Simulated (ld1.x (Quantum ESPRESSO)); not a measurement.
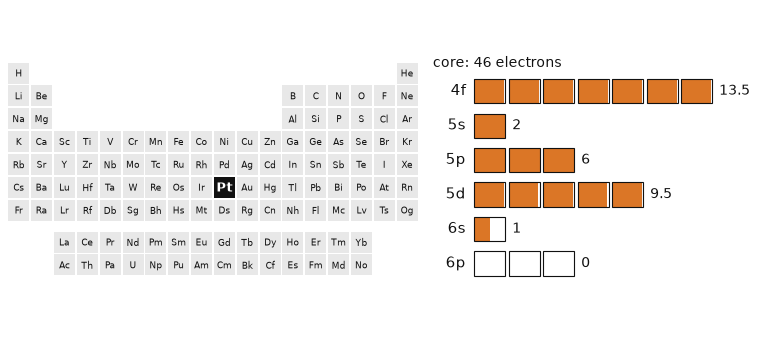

**Figure 1.** Left, the place of platinum in the periodic table; right, the valence shells of the reference configuration: a box for each of the 2l + 1 orbitals, shaded by the share of the shell that is filled, with the electron count at the right.

**Pt: pseudopotential generation (part 1 of 2)**

- system: platinum (Pt, Z = 78), core [Kr] 4d10, reference valence 4f13.5 5s2 5p6 5d9.5 6s1 6p0, valence charge 32.
- method: TM potential, PBE, scalar-relativistic, made with ld1.x (Quantum ESPRESSO) 7.5

Results in brief:

- outcome: generated; 4f isn't converged at 400 Ry in the Bessel test; ld1.x warns of wrong node counts
- largest excitation error: -508 meV (all-electron minus pseudo) for 4f14 5s2 5p6 5d7 6s0 6p0, out of 7 test configurations
- range over which the phases arctan(r u′/u) at the test radius agree within 0.05 rad (a looser test near the poles than one of phase shifts): s: up to about 0.2 Ry; p: up to about 1.8 Ry; d: over the whole range computed; f: up to about 1.8 Ry
- hardware: 1 CPU thread, shared host
- wall time: 3.1 s

Remarks:

An excitation error of 508 meV in its own tests makes this a poorly transferable potential. In the spherical-Bessel test 4f stands at −5.508 Ry at the top cutoff of 400 Ry, still falling, against −5.542 Ry all-electron. So the potential is too hard for plane waves up to 400 Ry. No cutoff can be given, and the search for ghost states has no verdict. ld1.x warns that it found 1 node in place of 0 for 4f. It picks states by counting nodes, so it can end on another state than the one meant. In the reference test the levels of these shells still match within 0.00005 Ry.

Input:
```
 &input
   title='Pt', zed=78., rel=1, dft='PBE', iswitch=3,
   config='[Xe] 4f13.5 5d9.5 6s1 6p0',
   nld=4, rlderiv=1.90, eminld=-10.0, emaxld=5.0, deld=0.04
 /
 &inputp
   pseudotype=2, tm=.true., lloc=0,
   nlcc=.false.,
   file_pseudopw='Pt.UPF', file_wfcaegen='ae.wfc', file_wfcncgen='nc.wfc', file_beta='beta', file_chi='chi'
 /
4
5P  2  1   6.00   0.00  1.55  1.55  0.0
5D  3  2   9.50   0.00  1.75  1.75  0.0
4F  4  3  13.50   0.00  0.90  0.90  0.0
5S  1  0   2.00   0.00  1.00  1.00  0.0
 &test
   configts(1)='4f13.5 5s2 5p6 5d9.5 6s1 6p0'
 /
```

Input of the test run:
```
 &input
   title='Pt', zed=78., rel=1, dft='PBE', iswitch=2,
   config='[Xe] 4f13.5 5d9.5 6s1 6p0'
 /
 &test
   file_pseudo='Pt.UPF', nconf=8,
   configts(1)='4f13.5 5s2 5p6 5d9.5 6s1 6p0',
   configts(2)='4f14 5s2 5p6 5d9 6s1 6p0',
   configts(3)='4f14 5s2 5p6 5d9 6s0 6p0',
   configts(4)='4f14 5s2 5p6 5d8 6s0 6p0',
   configts(5)='4f14 5s2 5p5 5d9 6s1 6p0',
   configts(6)='4f14 5s2 5p6 5d7 6s0 6p0',
   configts(7)='4f13 5s2 5p6 5d9 6s1 6p0',
   configts(8)='4f14 5s2 5p6 5d10 6s0 6p0'
 /
```

Run as:
```bash
ld1.x < Pt.in > Pt.out
```

Output:
```
     Program LD1 v.7.5
     --------------------------- All-electron run ----------------------------

     Pt
     scalar relativistic calculation

     atomic number is 78.00
     dft =PBE   lsd =0 sic =0 latt =0  beta=0.20 tr2=1.0E-14
     Exchange-correlation= PBE
                           (   1   4   3   4   0   0   0)
     mesh =1277 r(mesh) =  98.81913 a.u. xmin = -7.00 dx = 0.01250
     1 Ry =  13.60569312 eV, c = 137.03599908

     n l     nl                  e(Ry)          e(Ha)          e(eV)
     1 0     1S 1( 2.00)     -5765.5967     -2882.7983    -78444.9393
     2 0     2S 1( 2.00)     -1013.2284      -506.6142    -13785.6748
     2 1     2P 1( 6.00)      -878.0296      -439.0148    -11946.2008
     3 0     3S 1( 2.00)      -238.4182      -119.2091     -3243.8449
     3 1     3P 1( 6.00)      -199.0547       -99.5274     -2708.2777
     4 0     4S 1( 2.00)       -51.5720       -25.7860      -701.6729
     4 1     4P 1( 6.00)       -38.6472       -19.3236      -525.8223
     3 2     3D 1(10.00)      -156.4069       -78.2034     -2128.0242
     5 0     5S 1( 2.00)        -7.6229        -3.8115      -103.7155
     5 1     5P 1( 6.00)        -4.2146        -2.1073       -57.3425
     4 2     4D 1(10.00)       -22.9654       -11.4827      -312.4605
     4 3     4F 1(13.50)        -5.5422        -2.7711       -75.4049
     5 2     5D 1( 9.50)        -0.4820        -0.2410        -6.5574
     6 0     6S 1( 1.00)        -0.4141        -0.2071        -5.6347
     6 1     6P 1( 0.00)        -0.0590        -0.0295        -0.8032

     final scf error:  2.0E-15 reached in  39 iterations

     Etot =  -36824.599020 Ry,  -18412.299510 Ha, -501024.193643 eV

     Ekin =   41081.491503 Ry,   20540.745751 Ha,  558942.166420 eV
     Encl =  -91495.369952 Ry,  -45747.684976 Ha,-1244857.925741 eV
     Eh   =   14296.956086 Ry,    7148.478043 Ha,  194519.997101 eV
     Exc  =    -707.676657 Ry,    -353.838328 Ha,   -9628.431423 eV

     normalization and overlap integrals

     s(1S/1S) =  1.000000  <r> =   0.0171  <r2> =    0.0004  r(max) =   0.0106
     s(2S/2S) =  1.000000  <r> =   0.0723  <r2> =    0.0062  r(max) =   0.0612
     s(2P/2P) =  1.000000  <r> =   0.0652  <r2> =    0.0052  r(max) =   0.0507
     s(3S/3S) =  1.000000  <r> =   0.1871  <r2> =    0.0400  r(max) =   0.1726
     s(3P/3P) =  1.000000  <r> =   0.1882  <r2> =    0.0411  r(max) =   0.1726
     s(4S/4S) =  1.000000  <r> =   0.4146  <r2> =    0.1939  r(max) =   0.3890
     s(4P/4P) =  1.000000  <r> =   0.4412  <r2> =    0.2212  r(max) =   0.4089
     s(3D/3D) =  1.000000  <r> =   0.1705  <r2> =    0.0340  r(max) =   0.1396
     s(5S/5S) =  1.000000  <r> =   0.9466  <r2> =    1.0057  r(max) =   0.8657
     s(5P/5P) =  1.000000  <r> =   1.0954  <r2> =    1.3587  r(max) =   0.9688
     s(4D/4D) =  1.000000  <r> =   0.4669  <r2> =    0.2519  r(max) =   0.4193
     s(4F/4F) =  1.000000  <r> =   0.5108  <r2> =    0.3170  r(max) =   0.3842
     s(5D/5D) =  1.000000  <r> =   1.6618  <r2> =    3.3565  r(max) =   1.2439
     s(6S/6S) =  1.000000  <r> =   2.9207  <r2> =    9.8604  r(max) =   2.3532
     s(6P/6P) =  1.000000  <r> =   5.0852  <r2> =   31.4291  r(max) =   3.6906

     ------------------------ End of All-electron run ------------------------

     --------------------- Generating NC pseudopotential ---------------------

      Generating local pot.: lloc=0, matching radius rcloc =   1.0000

      Wfc   5P  rcut= 1.558  Using Troullier-Martins method

      Wfc   5D  rcut= 1.765  Using Troullier-Martins method

      Wfc   4F  rcut= 0.899  Using Troullier-Martins method

     ------------------- End of pseudopotential generation -------------------

     --------------------------- All-electron run ----------------------------

     Pt
     scalar relativistic calculation

     atomic number is 78.00
     dft =PBE   lsd =0 sic =0 latt =0  beta=0.20 tr2=1.0E-14
     Exchange-correlation= PBE
                           (   1   4   3   4   0   0   0)
     mesh =1277 r(mesh) =  98.81913 a.u. xmin = -7.00 dx = 0.01250
     1 Ry =  13.60569312 eV, c = 137.03599908

     n l     nl                  e(Ry)          e(Ha)          e(eV)
     1 0     1S 1( 2.00)     -5765.5967     -2882.7983    -78444.9393
     2 0     2S 1( 2.00)     -1013.2284      -506.6142    -13785.6748
     2 1     2P 1( 6.00)      -878.0296      -439.0148    -11946.2008
     3 0     3S 1( 2.00)      -238.4182      -119.2091     -3243.8449
     3 1     3P 1( 6.00)      -199.0547       -99.5274     -2708.2777
     4 0     4S 1( 2.00)       -51.5720       -25.7860      -701.6729
     4 1     4P 1( 6.00)       -38.6472       -19.3236      -525.8223
     3 2     3D 1(10.00)      -156.4069       -78.2034     -2128.0242
     5 0     5S 1( 2.00)        -7.6229        -3.8115      -103.7155
     5 1     5P 1( 6.00)        -4.2146        -2.1073       -57.3425
     4 2     4D 1(10.00)       -22.9654       -11.4827      -312.4605
     4 3     4F 1(13.50)        -5.5422        -2.7711       -75.4049
     5 2     5D 1( 9.50)        -0.4820        -0.2410        -6.5574
     6 0     6S 1( 1.00)        -0.4141        -0.2071        -5.6347
     6 1     6P 1( 0.00)        -0.0590        -0.0295        -0.8032

     final scf error:  2.0E-15 reached in  39 iterations

     Etot =  -36824.599020 Ry,  -18412.299510 Ha, -501024.193643 eV

     Ekin =   41081.491503 Ry,   20540.745751 Ha,  558942.166420 eV
     Encl =  -91495.369952 Ry,  -45747.684976 Ha,-1244857.925741 eV
     Eh   =   14296.956086 Ry,    7148.478043 Ha,  194519.997101 eV
     Exc  =    -707.676657 Ry,    -353.838328 Ha,   -9628.431423 eV

     normalization and overlap integrals

     s(1S/1S) =  1.000000  <r> =   0.0171  <r2> =    0.0004  r(max) =   0.0106
     s(2S/2S) =  1.000000  <r> =   0.0723  <r2> =    0.0062  r(max) =   0.0612
     s(2P/2P) =  1.000000  <r> =   0.0652  <r2> =    0.0052  r(max) =   0.0507
     s(3S/3S) =  1.000000  <r> =   0.1871  <r2> =    0.0400  r(max) =   0.1726
     s(3P/3P) =  1.000000  <r> =   0.1882  <r2> =    0.0411  r(max) =   0.1726
     s(4S/4S) =  1.000000  <r> =   0.4146  <r2> =    0.1939  r(max) =   0.3890
     s(4P/4P) =  1.000000  <r> =   0.4412  <r2> =    0.2212  r(max) =   0.4089
     s(3D/3D) =  1.000000  <r> =   0.1705  <r2> =    0.0340  r(max) =   0.1396
     s(5S/5S) =  1.000000  <r> =   0.9466  <r2> =    1.0057  r(max) =   0.8657
     s(5P/5P) =  1.000000  <r> =   1.0954  <r2> =    1.3587  r(max) =   0.9688
     s(4D/4D) =  1.000000  <r> =   0.4669  <r2> =    0.2519  r(max) =   0.4193
     s(4F/4F) =  1.000000  <r> =   0.5108  <r2> =    0.3170  r(max) =   0.3842
     s(5D/5D) =  1.000000  <r> =   1.6618  <r2> =    3.3565  r(max) =   1.2439
     s(6S/6S) =  1.000000  <r> =   2.9207  <r2> =    9.8604  r(max) =   2.3532
     s(6P/6P) =  1.000000  <r> =   5.0852  <r2> =   31.4291  r(max) =   3.6906

     ------------------------ End of All-electron run ------------------------

     Computing logarithmic derivative in   1.89091

       Warning: n=4, l=3 expected 0 nodes, found 1
       Setting wfc to zero for this iteration
       (This warning will only be printed once per wavefunction)

     Computing logarithmic derivative in   1.89091
     Computing the partial wave expansion
       no projector for channel:   0
     R is outside the sphere for l=    1 j= 0.00
     R is outside the sphere for l=    2 j= 0.00
     R is outside the sphere for l=    3 j= 0.00

     ---------------------- Testing the pseudopotential ----------------------

     Pt
     scalar relativistic calculation

     atomic number is 78.00   valence charge is 32.00
     dft =PBE   lsd =0 sic =0 latt =0  beta=0.20 tr2=1.0E-14
     mesh =1277 r(mesh) =  98.81913 xmin = -7.00 dx = 0.01250

     n l     nl             e AE (Ry)        e PS (Ry)    De AE-PS (Ry)
     4 3     4F   1(13.50)       -5.54216       -5.54221        0.00005
     1 0     5S   1( 2.00)       -7.62295       -7.62313        0.00018
     2 1     5P   1( 6.00)       -4.21460       -4.21461        0.00001
     3 2     5D   1( 9.50)       -0.48196       -0.48196        0.00000
     2 0     6S   1( 1.00)       -0.41414       -0.42268        0.00854  !
     3 1     6P   1( 0.00)       -0.05903       -0.06099        0.00196

     eps = 7.7E-15  iter = 21

     Etot =  -36824.599020 Ry,  -18412.299510 Ha, -501024.193643 eV
     Etotps = -1036.264282 Ry,    -518.132141 Ha,  -14099.093817 eV

     Ekin =    1050.145104 Ry,     525.072552 Ha,   14287.952020 eV
     Encl =   -1910.722039 Ry,    -955.361020 Ha,  -25996.697708 eV
     Ehrt =     937.779858 Ry,     468.889929 Ha,   12759.144962 eV
     Ecxc =     -71.398078 Ry,     -35.699039 Ha,    -971.420336 eV
     Epseu=   -1042.069127 Ry,    -521.034563 Ha,  -14178.072755 eV

     ---------------------- End of pseudopotential test ----------------------
```

Output of the test run (extracts):
```
     ---------------------- Testing the pseudopotential ----------------------

     Pt
     scalar relativistic calculation

     atomic number is 78.00   valence charge is 32.00
     dft =PBE   lsd =0 sic =0 latt =0  beta=0.20 tr2=1.0E-14
     mesh =1277 r(mesh) =  98.81913 xmin = -7.00 dx = 0.01250

     n l     nl             e AE (Ry)        e PS (Ry)    De AE-PS (Ry)
     4 3     4F   1(13.50)       -5.54216       -5.54221        0.00005
     1 0     5S   1( 2.00)       -7.62295       -7.62313        0.00018
     2 1     5P   1( 6.00)       -4.21460       -4.21461        0.00001
     3 2     5D   1( 9.50)       -0.48196       -0.48196        0.00000
     2 0     6S   1( 1.00)       -0.41414       -0.42268        0.00854  !
     3 1     6P   1( 0.00)       -0.05903       -0.06099        0.00196

     eps = 3.5E-15  iter = 16

     Etot =  -36824.599020 Ry,  -18412.299510 Ha, -501024.193643 eV
     Etotps = -1036.264279 Ry,    -518.132139 Ha,  -14099.093769 eV

     Ekin =    1050.145109 Ry,     525.072554 Ha,   14287.952083 eV
     Encl =   -1910.722036 Ry,    -955.361018 Ha,  -25996.697662 eV
     Ehrt =     937.779855 Ry,     468.889928 Ha,   12759.144929 eV
     Ecxc =     -71.398078 Ry,     -35.699039 Ha,    -971.420335 eV
     Epseu=   -1042.069129 Ry,    -521.034565 Ha,  -14178.072784 eV

     ---------------------- End of pseudopotential test ----------------------

     ---------------------- Testing the pseudopotential ----------------------

     Pt
     scalar relativistic calculation

     atomic number is 78.00   valence charge is 32.00
     dft =PBE   lsd =0 sic =0 latt =0  beta=0.20 tr2=1.0E-14
     mesh =1277 r(mesh) =  98.81913 xmin = -7.00 dx = 0.01250

     n l     nl             e AE (Ry)        e PS (Ry)    De AE-PS (Ry)
     4 3     4F   1(14.00)       -5.15060       -5.10584       -0.04476  !
     1 0     5S   1( 2.00)       -7.48353       -7.48065       -0.00287
     2 1     5P   1( 6.00)       -4.11726       -4.10786       -0.00941  !
     3 2     5D   1( 9.00)       -0.45135       -0.45347        0.00211
     2 0     6S   1( 1.00)       -0.41593       -0.42155        0.00563  !
     3 1     6P   1( 0.00)       -0.06177       -0.06291        0.00115

     eps = 9.6E-15  iter = 26

     Etot =  -36827.040744 Ry,  -18413.520372 Ha, -501057.414987 eV
     Etotps = -1038.692118 Ry,    -519.346059 Ha,  -14132.126205 eV
     dEtot_ae =      -2.441724 Ry
     dEtot_ps =      -2.427839 Ry,   Delta E=      -0.013884 Ry

     Ekin =    1072.192560 Ry,     536.096280 Ha,   14587.922940 eV
     Encl =   -1914.240047 Ry,    -957.120024 Ha,  -26044.562648 eV
     Ehrt =     945.167759 Ry,     472.583880 Ha,   12859.662479 eV
     Ecxc =     -72.056053 Ry,     -36.028027 Ha,    -980.372549 eV
     Epseu=   -1069.756336 Ry,    -534.878168 Ha,  -14554.776427 eV

     ---------------------- End of pseudopotential test ----------------------

     ---------------------- Testing the pseudopotential ----------------------

     Pt
     scalar relativistic calculation

     atomic number is 78.00   valence charge is 32.00
     dft =PBE   lsd =0 sic =0 latt =0  beta=0.20 tr2=1.0E-14
     mesh =1277 r(mesh) =  98.81913 xmin = -7.00 dx = 0.01250

     n l     nl             e AE (Ry)        e PS (Ry)    De AE-PS (Ry)
     4 3     4F   1(14.00)       -5.75245       -5.71771       -0.03474  !
     1 0     5S   1( 2.00)       -8.08868       -8.09068        0.00200
     2 1     5P   1( 6.00)       -4.72626       -4.72139       -0.00488
     3 2     5D   1( 9.00)       -1.05131       -1.05680        0.00549  !
     2 0     6S   1( 0.00)       -0.94666       -0.95582        0.00916  !
     3 1     6P   1( 0.00)       -0.48931       -0.49331        0.00400

     eps = 8.8E-15  iter = 20

     Etot =  -36826.365005 Ry,  -18413.182502 Ha, -501048.221089 eV
     Etotps = -1038.008765 Ry,    -519.004383 Ha,  -14122.828720 eV
     dEtot_ae =      -1.765985 Ry
     dEtot_ps =      -1.744487 Ry,   Delta E=      -0.021498 Ry

     Ekin =    1072.521577 Ry,     536.260788 Ha,   14592.399439 eV
     Encl =   -1894.954233 Ry,    -947.477116 Ha,  -25782.165771 eV
     Ehrt =     925.884917 Ry,     462.942459 Ha,   12597.306050 eV
     Ecxc =     -71.663029 Ry,     -35.831515 Ha,    -975.025188 eV
     Epseu=   -1069.797997 Ry,    -534.898998 Ha,  -14555.343249 eV

     ---------------------- End of pseudopotential test ----------------------

     ---------------------- Testing the pseudopotential ----------------------

     Pt
     scalar relativistic calculation

     atomic number is 78.00   valence charge is 32.00
     dft =PBE   lsd =0 sic =0 latt =0  beta=0.20 tr2=1.0E-14
     mesh =1277 r(mesh) =  98.81913 xmin = -7.00 dx = 0.01250

     n l     nl             e AE (Ry)        e PS (Ry)    De AE-PS (Ry)
     4 3     4F   1(14.00)       -6.69553       -6.65814       -0.03739  !
     1 0     5S   1( 2.00)       -9.02316       -9.02649        0.00333
     2 1     5P   1( 6.00)       -5.64791       -5.64450       -0.00341
     3 2     5D   1( 8.00)       -1.90197       -1.90959        0.00762  !
     2 0     6S   1( 0.00)       -1.62679       -1.63982        0.01303  !
     3 1     6P   1( 0.00)       -1.05468       -1.06236        0.00768  !

     eps = 1.4E-15  iter = 18

     Etot =  -36824.897554 Ry,  -18412.448777 Ha, -501028.255408 eV
     Etotps = -1036.534554 Ry,    -518.267277 Ha,  -14102.771053 eV
     dEtot_ae =      -0.298534 Ry
     dEtot_ps =      -0.270275 Ry,   Delta E=      -0.028259 Ry

     Ekin =    1071.103050 Ry,     535.551525 Ha,   14573.099404 eV
     Encl =   -1864.654746 Ry,    -932.327373 Ha,  -25369.920257 eV
     Ehrt =     897.802470 Ry,     448.901235 Ha,   12215.224886 eV
     Ecxc =     -70.817649 Ry,     -35.408825 Ha,    -963.523201 eV
     Epseu=   -1069.967678 Ry,    -534.983839 Ha,  -14557.651884 eV

     ---------------------- End of pseudopotential test ----------------------

     ---------------------- Testing the pseudopotential ----------------------

     Pt
     scalar relativistic calculation

     atomic number is 78.00   valence charge is 32.00
     dft =PBE   lsd =0 sic =0 latt =0  beta=0.20 tr2=1.0E-14
     mesh =1277 r(mesh) =  98.81913 xmin = -7.00 dx = 0.01250

     n l     nl             e AE (Ry)        e PS (Ry)    De AE-PS (Ry)
     4 3     4F   1(14.00)       -6.18655       -6.15993       -0.02662  !
     1 0     5S   1( 2.00)       -8.45774       -8.45755       -0.00019
     2 1     5P   1( 5.00)       -5.05771       -5.05200       -0.00571  !
     3 2     5D   1( 9.00)       -1.27989       -1.28276        0.00287
     2 0     6S   1( 1.00)       -1.04117       -1.05125        0.01007  !
     3 1     6P   1( 0.00)       -0.54108       -0.54581        0.00473

     eps = 5.9E-15  iter = 25

     Etot =  -36822.472734 Ry,  -18411.236367 Ha, -500995.264052 eV
     Etotps = -1034.126409 Ry,    -517.063204 Ha,  -14070.006567 eV
     dEtot_ae =       2.126286 Ry
     dEtot_ps =       2.137870 Ry,   Delta E=      -0.011584 Ry

     Ekin =    1075.165252 Ry,     537.582626 Ha,   14628.368468 eV
     Encl =   -1880.906948 Ry,    -940.453474 Ha,  -25591.042724 eV
     Ehrt =     914.856529 Ry,     457.428265 Ha,   12447.257192 eV
     Ecxc =     -71.022735 Ry,     -35.511367 Ha,    -966.313536 eV
     Epseu=   -1072.218507 Ry,    -536.109253 Ha,  -14588.275967 eV

     ---------------------- End of pseudopotential test ----------------------

     ---------------------- Testing the pseudopotential ----------------------

     Pt
     scalar relativistic calculation

     atomic number is 78.00   valence charge is 32.00
     dft =PBE   lsd =0 sic =0 latt =0  beta=0.20 tr2=1.0E-14
     mesh =1277 r(mesh) =  98.81913 xmin = -7.00 dx = 0.01250

     n l     nl             e AE (Ry)        e PS (Ry)    De AE-PS (Ry)
     4 3     4F   1(14.00)       -7.76201       -7.71857       -0.04344  !
     1 0     5S   1( 2.00)      -10.07200      -10.07582        0.00382
     2 1     5P   1( 6.00)       -6.67718       -6.67469       -0.00249
     3 2     5D   1( 7.00)       -2.84915       -2.85865        0.00950  !
     2 0     6S   1( 0.00)       -2.37844       -2.39584        0.01740  !
     3 1     6P   1( 0.00)       -1.70109       -1.71351        0.01242  !

     eps = 7.9E-15  iter = 18

     Etot =  -36822.529665 Ry,  -18411.264833 Ha, -500996.038641 eV
     Etotps = -1034.157605 Ry,    -517.078802 Ha,  -14070.431008 eV
     dEtot_ae =       2.069354 Ry
     dEtot_ps =       2.106674 Ry,   Delta E=      -0.037320 Ry

     Ekin =    1069.186623 Ry,     534.593312 Ha,   14547.025086 eV
     Encl =   -1830.397177 Ry,    -915.198589 Ha,  -24903.822288 eV
     Ehrt =     867.253789 Ry,     433.626895 Ha,   11799.588913 eV
     Ecxc =     -69.827440 Ry,     -34.913720 Ha,    -950.050725 eV
     Epseu=   -1070.373399 Ry,    -535.186700 Ha,  -14563.171995 eV

     ---------------------- End of pseudopotential test ----------------------
```

(Continued in part 2.)
